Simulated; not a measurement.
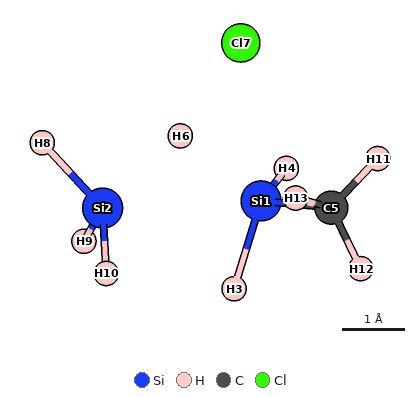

Fig. 1: The input geometry (ball-and-stick view, seen at a tilt; atoms are numbered from 1 in the order of the input). Bond lengths as drawn: C–H 1.10 Å, C–Si 1.88 Å and H–Si 1.49 to 1.52 Å.

**CH9ClSi2: molecular dynamics (part 1 of 4)**

CH9ClSi2, computed with RKS revPBE-D4/6-31G*.

It belongs to a series of runs on one base structure; here: dynamics from the highest image of the converged band. Figures and captions count atoms from 1; the log counts them from 0 in places.

### Input file
```yaml
crystal:
  periodic: [false, false, false]
  atoms:
    - { symbol: Si, position_ang: [-0.837724, 0.206327, -0.020374] }
    - { symbol: Si, position_ang: [0.850257, -1.47431, 1.037075] }
    - { symbol: H, position_ang: [-1.2187, -1.190107, -0.496471] }
    - { symbol: H, position_ang: [-1.951726, 0.596876, 0.884566] }
    - { symbol: C, position_ang: [-0.354706, 1.160282, -1.566942] }
    - { symbol: H, position_ang: [0.53107, 0.224492, 1.055584] }
    - { symbol: Cl, position_ang: [0.56785, 2.019305, 1.347682] }
    - { symbol: H, position_ang: [2.000828, -1.245612, 1.968313] }
    - { symbol: H, position_ang: [-0.186934, -2.340661, 1.673852] }
    - { symbol: H, position_ang: [1.331147, -2.012237, -0.27209] }
    - { symbol: H, position_ang: [-0.594191, 2.226578, -1.439095] }
    - { symbol: H, position_ang: [-0.871305, 0.74438, -2.44934] }
    - { symbol: H, position_ang: [0.734333, 1.084689, -1.722758] }
basis:
  gaussian: { orbitals: "6-31G*" }
hamiltonian:
  xc: revpbe
  dispersion: d4
md:
  timestep: 0.5
  n_steps: 200
  ensemble: nve
  temperature: 100.0
  initial_velocities: maxwell_boltzmann
  seed: 9419
```

Run on 2 threads of Intel Xeon (Sapphire Rapids), 16 GiB of memory available, shared host.

Run as:
```bash
dft run input.yaml --threads 2 --pin off --max-ram 3072MiB --backend cpu --events-out ev --progress --plain --runs-dir out
```

### Log
```
Engine: dft, x86_64-unknown-linux-gnu
Functional definition: revPBE
  parameter kappa = 1.245
  parameter beta = 0.06672455060314922
  exchange = pbe_x(kappa = kappa, mu = beta*pi^2/3)
  correlation = pbe_c(beta = beta)
1214 factors; their error is unknown
mean field evaluation 1: about -29447.1540 eV, gradient 4.7e1 eV
mean field evaluation 2: about -29438.3433 eV, gradient 7.0e1 eV
mean field evaluation 4: about -29452.5633 eV, gradient 6.8e0 eV
mean field evaluation 8: about -29452.7204 eV, gradient 5.5e-2 eV
mean field evaluation 16: about -29452.6283 eV, gradient 6.4e-5 eV
mean field -29452.62828572 eV, -1082.3641257919 hartree, gradient 6.4e-5 eV, S^2 0.000000; 0 other end points of the search recorded, 0 dependent functions left out
the calculation of the forces begins
reference -29452.62833435 eV, -1082.3641275789 hartree; 30, 30 occupied and 60, 60 virtual orbitals, 1214 factors
md step     0: t =     0.00 fs  T =   100.0 K  F+E_penalty+E_count = -29453.49508195 eV  E_kin = 0.142186 eV  conserved = -29453.35289595 eV  (26 SCF iters)
these checks for a lower state are left out or cut short: starts, cluster_reference, orbital_swaps, neighbouring_geometries, increment
1214 factors; their error is unknown
mean field -29452.62520460 eV, -1082.3640125628 hartree, gradient 1.6e-5 eV, S^2 0.000000; 0 other end points of the search recorded, 0 dependent functions left out
the calculation of the forces begins
reference -29452.62525324 eV, -1082.3640143502 hartree; 30, 30 occupied and 60, 60 virtual orbitals, 1214 factors
md step     1: t =     0.50 fs  T =    98.2 K  F+E_penalty+E_count = -29453.49245256 eV  E_kin = 0.139599 eV  conserved = -29453.35285373 eV  (30 SCF iters, 3 dispersion substeps)
[... from here on the SCF iterations and repeated set-up lines of each step are left out, up to the last step ...]
md step     2: t =     1.00 fs  T =    93.0 K  F+E_penalty+E_count = -29453.48498640 eV  E_kin = 0.132231 eV  conserved = -29453.35275533 eV  (29 SCF iters, 3 dispersion substeps)
md step     3: t =     1.50 fs  T =    85.5 K  F+E_penalty+E_count = -29453.47420680 eV  E_kin = 0.121578 eV  conserved = -29453.35262867 eV  (29 SCF iters, 3 dispersion substeps)
md step     4: t =     2.00 fs  T =    77.1 K  F+E_penalty+E_count = -29453.46209695 eV  E_kin = 0.109593 eV  conserved = -29453.35250425 eV  (30 SCF iters, 3 dispersion substeps)
md step     5: t =     2.50 fs  T =    69.1 K  F+E_penalty+E_count = -29453.45061576 eV  E_kin = 0.098207 eV  conserved = -29453.35240851 eV  (29 SCF iters, 3 dispersion substeps)
md step     6: t =     3.00 fs  T =    62.5 K  F+E_penalty+E_count = -29453.44127640 eV  E_kin = 0.088917 eV  conserved = -29453.35235924 eV  (23 SCF iters, 3 dispersion substeps)
md step     7: t =     3.50 fs  T =    58.0 K  F+E_penalty+E_count = -29453.43486081 eV  E_kin = 0.082498 eV  conserved = -29453.35236329 eV  (23 SCF iters, 3 dispersion substeps)
md step     8: t =     4.00 fs  T =    55.5 K  F+E_penalty+E_count = -29453.43130998 eV  E_kin = 0.078894 eV  conserved = -29453.35241550 eV  (23 SCF iters, 3 dispersion substeps)
md step     9: t =     4.50 fs  T =    54.4 K  F+E_penalty+E_count = -29453.42980704 eV  E_kin = 0.077307 eV  conserved = -29453.35249974 eV  (30 SCF iters, 3 dispersion substeps)
md step    10: t =     5.00 fs  T =    53.8 K  F+E_penalty+E_count = -29453.42904142 eV  E_kin = 0.076451 eV  conserved = -29453.35259040 eV  (30 SCF iters, 3 dispersion substeps)
md step    11: t =     5.50 fs  T =    52.7 K  F+E_penalty+E_count = -29453.42761408 eV  E_kin = 0.074956 eV  conserved = -29453.35265843 eV  (30 SCF iters, 3 dispersion substeps)
md step    12: t =     6.00 fs  T =    50.5 K  F+E_penalty+E_count = -29453.42449317 eV  E_kin = 0.071814 eV  conserved = -29453.35267925 eV  (30 SCF iters, 3 dispersion substeps)
md step    13: t =     6.50 fs  T =    46.9 K  F+E_penalty+E_count = -29453.41938991 eV  E_kin = 0.066747 eV  conserved = -29453.35264252 eV  (30 SCF iters, 3 dispersion substeps)
md step    14: t =     7.00 fs  T =    42.4 K  F+E_penalty+E_count = -29453.41290766 eV  E_kin = 0.060349 eV  conserved = -29453.35255915 eV  (30 SCF iters, 3 dispersion substeps)
md step    15: t =     7.50 fs  T =    37.9 K  F+E_penalty+E_count = -29453.40636350 eV  E_kin = 0.053903 eV  conserved = -29453.35246002 eV  (23 SCF iters, 3 dispersion substeps)
md step    16: t =     8.00 fs  T =    34.4 K  F+E_penalty+E_count = -29453.40130525 eV  E_kin = 0.048920 eV  conserved = -29453.35238491 eV  (22 SCF iters, 3 dispersion substeps)
md step    17: t =     8.50 fs  T =    32.7 K  F+E_penalty+E_count = -29453.39890024 eV  E_kin = 0.046536 eV  conserved = -29453.35236442 eV  (22 SCF iters, 3 dispersion substeps)
md step    18: t =     9.00 fs  T =    33.1 K  F+E_penalty+E_count = -29453.39946905 eV  E_kin = 0.047064 eV  conserved = -29453.35240499 eV  (22 SCF iters, 3 dispersion substeps)
md step    19: t =     9.50 fs  T =    35.1 K  F+E_penalty+E_count = -29453.40238758 eV  E_kin = 0.049901 eV  conserved = -29453.35248627 eV  (27 SCF iters, 3 dispersion substeps)
md step    20: t =    10.00 fs  T =    37.9 K  F+E_penalty+E_count = -29453.40639535 eV  E_kin = 0.053823 eV  conserved = -29453.35257259 eV  (23 SCF iters, 3 dispersion substeps)
md step    21: t =    10.50 fs  T =    40.4 K  F+E_penalty+E_count = -29453.41013987 eV  E_kin = 0.057509 eV  conserved = -29453.35263076 eV  (30 SCF iters, 3 dispersion substeps)
md step    22: t =    11.00 fs  T =    42.2 K  F+E_penalty+E_count = -29453.41269183 eV  E_kin = 0.060048 eV  conserved = -29453.35264344 eV  (30 SCF iters, 3 dispersion substeps)
md step    23: t =    11.50 fs  T =    43.1 K  F+E_penalty+E_count = -29453.41382403 eV  E_kin = 0.061212 eV  conserved = -29453.35261245 eV  (30 SCF iters, 3 dispersion substeps)
md step    24: t =    12.00 fs  T =    43.2 K  F+E_penalty+E_count = -29453.41399241 eV  E_kin = 0.061438 eV  conserved = -29453.35255447 eV  (30 SCF iters, 3 dispersion substeps)
md step    25: t =    12.50 fs  T =    43.3 K  F+E_penalty+E_count = -29453.41408605 eV  E_kin = 0.061594 eV  conserved = -29453.35249202 eV  (30 SCF iters, 3 dispersion substeps)
md step    26: t =    13.00 fs  T =    44.0 K  F+E_penalty+E_count = -29453.41507667 eV  E_kin = 0.062631 eV  conserved = -29453.35244591 eV  (30 SCF iters, 3 dispersion substeps)
md step    27: t =    13.50 fs  T =    45.9 K  F+E_penalty+E_count = -29453.41768864 eV  E_kin = 0.065258 eV  conserved = -29453.35243040 eV  (23 SCF iters, 3 dispersion substeps)
md step    28: t =    14.00 fs  T =    49.0 K  F+E_penalty+E_count = -29453.42216923 eV  E_kin = 0.069718 eV  conserved = -29453.35245124 eV  (30 SCF iters, 3 dispersion substeps)
md step    29: t =    14.50 fs  T =    53.2 K  F+E_penalty+E_count = -29453.42819481 eV  E_kin = 0.075690 eV  conserved = -29453.35250490 eV  (30 SCF iters, 3 dispersion substeps)
md step    30: t =    15.00 fs  T =    57.9 K  F+E_penalty+E_count = -29453.43492121 eV  E_kin = 0.082341 eV  conserved = -29453.35258028 eV  (30 SCF iters, 3 dispersion substeps)
md step    31: t =    15.50 fs  T =    62.2 K  F+E_penalty+E_count = -29453.44116496 eV  E_kin = 0.088505 eV  conserved = -29453.35265952 eV  (30 SCF iters, 3 dispersion substeps)
md step    32: t =    16.00 fs  T =    65.4 K  F+E_penalty+E_count = -29453.44569320 eV  E_kin = 0.092973 eV  conserved = -29453.35272038 eV  (30 SCF iters, 3 dispersion substeps)
md step    33: t =    16.50 fs  T =    66.7 K  F+E_penalty+E_count = -29453.44757721 eV  E_kin = 0.094836 eV  conserved = -29453.35274123 eV  (30 SCF iters, 3 dispersion substeps)
md step    34: t =    17.00 fs  T =    66.0 K  F+E_penalty+E_count = -29453.44653014 eV  E_kin = 0.093822 eV  conserved = -29453.35270793 eV  (30 SCF iters, 3 dispersion substeps)
md step    35: t =    17.50 fs  T =    63.6 K  F+E_penalty+E_count = -29453.44311720 eV  E_kin = 0.090495 eV  conserved = -29453.35262191 eV  (30 SCF iters, 3 dispersion substeps)
md step    36: t =    18.00 fs  T =    60.6 K  F+E_penalty+E_count = -29453.43871893 eV  E_kin = 0.086214 eV  conserved = -29453.35250504 eV  (31 SCF iters, 3 dispersion substeps)
md step    37: t =    18.50 fs  T =    58.2 K  F+E_penalty+E_count = -29453.43518214 eV  E_kin = 0.082787 eV  conserved = -29453.35239546 eV  (30 SCF iters, 3 dispersion substeps)
md step    38: t =    19.00 fs  T =    57.6 K  F+E_penalty+E_count = -29453.43422176 eV  E_kin = 0.081887 eV  conserved = -29453.35233506 eV  (27 SCF iters, 3 dispersion substeps)
md step    39: t =    19.50 fs  T =    59.4 K  F+E_penalty+E_count = -29453.43677811 eV  E_kin = 0.084428 eV  conserved = -29453.35235030 eV  (30 SCF iters, 3 dispersion substeps)
md step    40: t =    20.00 fs  T =    63.4 K  F+E_penalty+E_count = -29453.44261146 eV  E_kin = 0.090172 eV  conserved = -29453.35243950 eV  (30 SCF iters, 3 dispersion substeps)
md step    41: t =    20.50 fs  T =    68.8 K  F+E_penalty+E_count = -29453.45033030 eV  E_kin = 0.097758 eV  conserved = -29453.35257257 eV  (30 SCF iters, 3 dispersion substeps)
md step    42: t =    21.00 fs  T =    73.9 K  F+E_penalty+E_count = -29453.45785017 eV  E_kin = 0.105145 eV  conserved = -29453.35270551 eV  (30 SCF iters, 3 dispersion substeps)
md step    43: t =    21.50 fs  T =    77.6 K  F+E_penalty+E_count = -29453.46307331 eV  E_kin = 0.110275 eV  conserved = -29453.35279862 eV  (30 SCF iters, 3 dispersion substeps)
md step    44: t =    22.00 fs  T =    78.5 K  F+E_penalty+E_count = -29453.46450899 eV  E_kin = 0.111679 eV  conserved = -29453.35282994 eV  (30 SCF iters, 3 dispersion substeps)
md step    45: t =    22.50 fs  T =    76.5 K  F+E_penalty+E_count = -29453.46162783 eV  E_kin = 0.108829 eV  conserved = -29453.35279846 eV  (29 SCF iters, 3 dispersion substeps)
md step    46: t =    23.00 fs  T =    71.9 K  F+E_penalty+E_count = -29453.45489207 eV  E_kin = 0.102173 eV  conserved = -29453.35271926 eV  (30 SCF iters, 3 dispersion substeps)
md step    47: t =    23.50 fs  T =    65.3 K  F+E_penalty+E_count = -29453.44552800 eV  E_kin = 0.092912 eV  conserved = -29453.35261580 eV  (30 SCF iters, 3 dispersion substeps)
md step    48: t =    24.00 fs  T =    58.1 K  F+E_penalty+E_count = -29453.43515964 eV  E_kin = 0.082647 eV  conserved = -29453.35251279 eV  (30 SCF iters, 3 dispersion substeps)
md step    49: t =    24.50 fs  T =    51.3 K  F+E_penalty+E_count = -29453.42541675 eV  E_kin = 0.072986 eV  conserved = -29453.35243100 eV  (23 SCF iters, 3 dispersion substeps)
md step    50: t =    25.00 fs  T =    45.9 K  F+E_penalty+E_count = -29453.41759792 eV  E_kin = 0.065213 eV  conserved = -29453.35238488 eV  (23 SCF iters, 3 dispersion substeps)
md step    51: t =    25.50 fs  T =    42.2 K  F+E_penalty+E_count = -29453.41243654 eV  E_kin = 0.060056 eV  conserved = -29453.35238098 eV  (23 SCF iters, 3 dispersion substeps)
md step    52: t =    26.00 fs  T =    40.5 K  F+E_penalty+E_count = -29453.40999828 eV  E_kin = 0.057582 eV  conserved = -29453.35241671 eV  (23 SCF iters, 3 dispersion substeps)
md step    53: t =    26.50 fs  T =    40.3 K  F+E_penalty+E_count = -29453.40972726 eV  E_kin = 0.057247 eV  conserved = -29453.35247987 eV  (30 SCF iters, 3 dispersion substeps)
md step    54: t =    27.00 fs  T =    40.9 K  F+E_penalty+E_count = -29453.41064293 eV  E_kin = 0.058092 eV  conserved = -29453.35255045 eV  (30 SCF iters, 3 dispersion substeps)
md step    55: t =    27.50 fs  T =    41.5 K  F+E_penalty+E_count = -29453.41165924 eV  E_kin = 0.059055 eV  conserved = -29453.35260474 eV  (31 SCF iters, 3 dispersion substeps)
md step    56: t =    28.00 fs  T =    41.7 K  F+E_penalty+E_count = -29453.41195640 eV  E_kin = 0.059334 eV  conserved = -29453.35262243 eV  (30 SCF iters, 3 dispersion substeps)
md step    57: t =    28.50 fs  T =    41.3 K  F+E_penalty+E_count = -29453.41129155 eV  E_kin = 0.058697 eV  conserved = -29453.35259499 eV  (27 SCF iters, 3 dispersion substeps)
md step    58: t =    29.00 fs  T =    40.5 K  F+E_penalty+E_count = -29453.41012021 eV  E_kin = 0.057588 eV  conserved = -29453.35253177 eV  (30 SCF iters, 3 dispersion substeps)
md step    59: t =    29.50 fs  T =    40.1 K  F+E_penalty+E_count = -29453.40944328 eV  E_kin = 0.056985 eV  conserved = -29453.35245859 eV  (30 SCF iters, 3 dispersion substeps)
md step    60: t =    30.00 fs  T =    40.8 K  F+E_penalty+E_count = -29453.41040621 eV  E_kin = 0.057999 eV  conserved = -29453.35240739 eV  (23 SCF iters, 3 dispersion substeps)
md step    61: t =    30.50 fs  T =    43.2 K  F+E_penalty+E_count = -29453.41380814 eV  E_kin = 0.061407 eV  conserved = -29453.35240112 eV  (23 SCF iters, 3 dispersion substeps)
md step    62: t =    31.00 fs  T =    47.3 K  F+E_penalty+E_count = -29453.41974841 eV  E_kin = 0.067305 eV  conserved = -29453.35244319 eV  (23 SCF iters, 3 dispersion substeps)
md step    63: t =    31.50 fs  T =    52.8 K  F+E_penalty+E_count = -29453.42757779 eV  E_kin = 0.075062 eV  conserved = -29453.35251588 eV  (23 SCF iters, 3 dispersion substeps)
md step    64: t =    32.00 fs  T =    58.8 K  F+E_penalty+E_count = -29453.43616740 eV  E_kin = 0.083577 eV  conserved = -29453.35259011 eV  (23 SCF iters, 3 dispersion substeps)
md step    65: t =    32.50 fs  T =    64.5 K  F+E_penalty+E_count = -29453.44434771 eV  E_kin = 0.091707 eV  conserved = -29453.35264055 eV  (30 SCF iters, 3 dispersion substeps)
md step    66: t =    33.00 fs  T =    69.4 K  F+E_penalty+E_count = -29453.45130543 eV  E_kin = 0.098651 eV  conserved = -29453.35265418 eV  (30 SCF iters, 3 dispersion substeps)
md step    67: t =    33.50 fs  T =    73.3 K  F+E_penalty+E_count = -29453.45679252 eV  E_kin = 0.104159 eV  conserved = -29453.35263320 eV  (30 SCF iters, 3 dispersion substeps)
md step    68: t =    34.00 fs  T =    76.3 K  F+E_penalty+E_count = -29453.46110638 eV  E_kin = 0.108516 eV  conserved = -29453.35258993 eV  (30 SCF iters, 3 dispersion substeps)
md step    69: t =    34.50 fs  T =    79.0 K  F+E_penalty+E_count = -29453.46490292 eV  E_kin = 0.112362 eV  conserved = -29453.35254123 eV  (29 SCF iters, 3 dispersion substeps)
md step    70: t =    35.00 fs  T =    81.9 K  F+E_penalty+E_count = -29453.46893457 eV  E_kin = 0.116432 eV  conserved = -29453.35250262 eV  (29 SCF iters, 3 dispersion substeps)
md step    71: t =    35.50 fs  T =    85.3 K  F+E_penalty+E_count = -29453.47380024 eV  E_kin = 0.121315 eV  conserved = -29453.35248573 eV  (23 SCF iters, 3 dispersion substeps)
md step    72: t =    36.00 fs  T =    89.5 K  F+E_penalty+E_count = -29453.47975870 eV  E_kin = 0.127262 eV  conserved = -29453.35249668 eV  (23 SCF iters, 3 dispersion substeps)
md step    73: t =    36.50 fs  T =    94.3 K  F+E_penalty+E_count = -29453.48663237 eV  E_kin = 0.134098 eV  conserved = -29453.35253430 eV  (30 SCF iters, 3 dispersion substeps)
md step    74: t =    37.00 fs  T =    99.3 K  F+E_penalty+E_count = -29453.49381783 eV  E_kin = 0.141226 eV  conserved = -29453.35259157 eV  (30 SCF iters, 3 dispersion substeps)
md step    75: t =    37.50 fs  T =   103.9 K  F+E_penalty+E_count = -29453.50040307 eV  E_kin = 0.147747 eV  conserved = -29453.35265566 eV  (30 SCF iters, 3 dispersion substeps)
md step    76: t =    38.00 fs  T =   107.4 K  F+E_penalty+E_count = -29453.50538515 eV  E_kin = 0.152678 eV  conserved = -29453.35270729 eV  (30 SCF iters, 3 dispersion substeps)
md step    77: t =    38.50 fs  T =   109.2 K  F+E_penalty+E_count = -29453.50796568 eV  E_kin = 0.155238 eV  conserved = -29453.35272755 eV  (27 SCF iters, 3 dispersion substeps)
md step    78: t =    39.00 fs  T =   109.1 K  F+E_penalty+E_count = -29453.50784928 eV  E_kin = 0.155147 eV  conserved = -29453.35270273 eV  (30 SCF iters, 3 dispersion substeps)
md step    79: t =    39.50 fs  T =   107.5 K  F+E_penalty+E_count = -29453.50545148 eV  E_kin = 0.152820 eV  conserved = -29453.35263157 eV  (30 SCF iters, 3 dispersion substeps)
md step    80: t =    40.00 fs  T =   105.1 K  F+E_penalty+E_count = -29453.50190853 eV  E_kin = 0.149379 eV  conserved = -29453.35252931 eV  (30 SCF iters, 3 dispersion substeps)
md step    81: t =    40.50 fs  T =   103.0 K  F+E_penalty+E_count = -29453.49883156 eV  E_kin = 0.146406 eV  conserved = -29453.35242535 eV  (30 SCF iters, 3 dispersion substeps)
md step    82: t =    41.00 fs  T =   102.3 K  F+E_penalty+E_count = -29453.49784918 eV  E_kin = 0.145496 eV  conserved = -29453.35235290 eV  (30 SCF iters, 3 dispersion substeps)
md step    83: t =    41.50 fs  T =   103.9 K  F+E_penalty+E_count = -29453.50009631 eV  E_kin = 0.147761 eV  conserved = -29453.35233499 eV  (30 SCF iters, 3 dispersion substeps)
md step    84: t =    42.00 fs  T =   107.9 K  F+E_penalty+E_count = -29453.50585761 eV  E_kin = 0.153482 eV  conserved = -29453.35237520 eV  (30 SCF iters, 3 dispersion substeps)
md step    85: t =    42.50 fs  T =   114.0 K  F+E_penalty+E_count = -29453.51451219 eV  E_kin = 0.162055 eV  conserved = -29453.35245755 eV  (29 SCF iters, 3 dispersion substeps)
md step    86: t =    43.00 fs  T =   121.1 K  F+E_penalty+E_count = -29453.52478372 eV  E_kin = 0.172231 eV  conserved = -29453.35255297 eV  (30 SCF iters, 3 dispersion substeps)
md step    87: t =    43.50 fs  T =   128.4 K  F+E_penalty+E_count = -29453.53517676 eV  E_kin = 0.182543 eV  conserved = -29453.35263384 eV  (30 SCF iters, 3 dispersion substeps)
md step    88: t =    44.00 fs  T =   134.8 K  F+E_penalty+E_count = -29453.54441299 eV  E_kin = 0.191732 eV  conserved = -29453.35268109 eV  (30 SCF iters, 3 dispersion substeps)
md step    89: t =    44.50 fs  T =   140.0 K  F+E_penalty+E_count = -29453.55173763 eV  E_kin = 0.199050 eV  conserved = -29453.35268747 eV  (30 SCF iters, 3 dispersion substeps)
md step    90: t =    45.00 fs  T =   143.7 K  F+E_penalty+E_count = -29453.55704001 eV  E_kin = 0.204383 eV  conserved = -29453.35265673 eV  (30 SCF iters, 3 dispersion substeps)
md step    91: t =    45.50 fs  T =   146.4 K  F+E_penalty+E_count = -29453.56080161 eV  E_kin = 0.208202 eV  conserved = -29453.35260008 eV  (30 SCF iters, 3 dispersion substeps)
md step    92: t =    46.00 fs  T =   148.7 K  F+E_penalty+E_count = -29453.56392023 eV  E_kin = 0.211387 eV  conserved = -29453.35253277 eV  (30 SCF iters, 3 dispersion substeps)
md step    93: t =    46.50 fs  T =   151.2 K  F+E_penalty+E_count = -29453.56746429 eV  E_kin = 0.214993 eV  conserved = -29453.35247159 eV  (30 SCF iters, 3 dispersion substeps)
md step    94: t =    47.00 fs  T =   154.7 K  F+E_penalty+E_count = -29453.57240662 eV  E_kin = 0.219975 eV  conserved = -29453.35243137 eV  (29 SCF iters, 3 dispersion substeps)
md step    95: t =    47.50 fs  T =   159.6 K  F+E_penalty+E_count = -29453.57938870 eV  E_kin = 0.226966 eV  conserved = -29453.35242220 eV  (29 SCF iters, 3 dispersion substeps)
md step    96: t =    48.00 fs  T =   166.1 K  F+E_penalty+E_count = -29453.58856338 eV  E_kin = 0.236117 eV  conserved = -29453.35244654 eV  (27 SCF iters, 3 dispersion substeps)
md step    97: t =    48.50 fs  T =   173.8 K  F+E_penalty+E_count = -29453.59955983 eV  E_kin = 0.247062 eV  conserved = -29453.35249773 eV  (30 SCF iters, 3 dispersion substeps)
md step    98: t =    49.00 fs  T =   182.2 K  F+E_penalty+E_count = -29453.61159384 eV  E_kin = 0.259033 eV  conserved = -29453.35256040 eV  (30 SCF iters, 3 dispersion substeps)
```

Timing: the revPBE-D4/6-31G* dynamics run behind this (13 atoms in its input) took 4.6 min (wall time) on 2 threads of Intel Xeon Platinum 8488C (Sapphire Rapids). The machine was shared, and the program was a development build.
